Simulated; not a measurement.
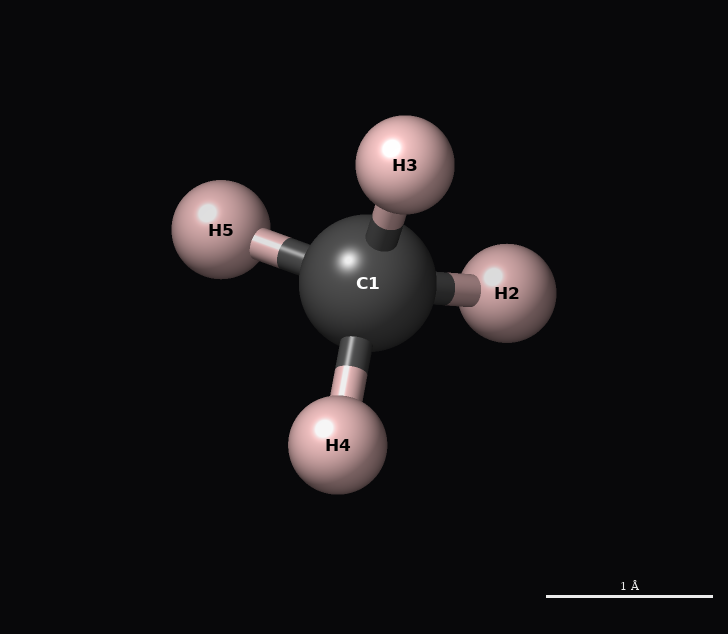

The view is orthographic, and the bar gives the scale. The computed structure is the end point of a PBE0-D4/def2-TZVP optimisation. No frequency run is at hand to confirm it as a minimum.

Write Cartesian coordinates in Å in the frame of the picture: x to the right, y up, z towards the viewer, origin at the mean of the atomic positions.

```xyz
5
CH4
C    0.00   0.00   0.00
H    0.84  -0.06  -0.69
H    0.23   0.72   0.79
H   -0.18  -0.98   0.44
H   -0.89   0.32  -0.54
```

Timing: the PBE0-D4/def2-TZVP relaxation behind this (5 atoms in its input) took 1.3 s of wall time on 2 threads of Arm Neoverse V2. The host was shared with other jobs. The program was a development build.
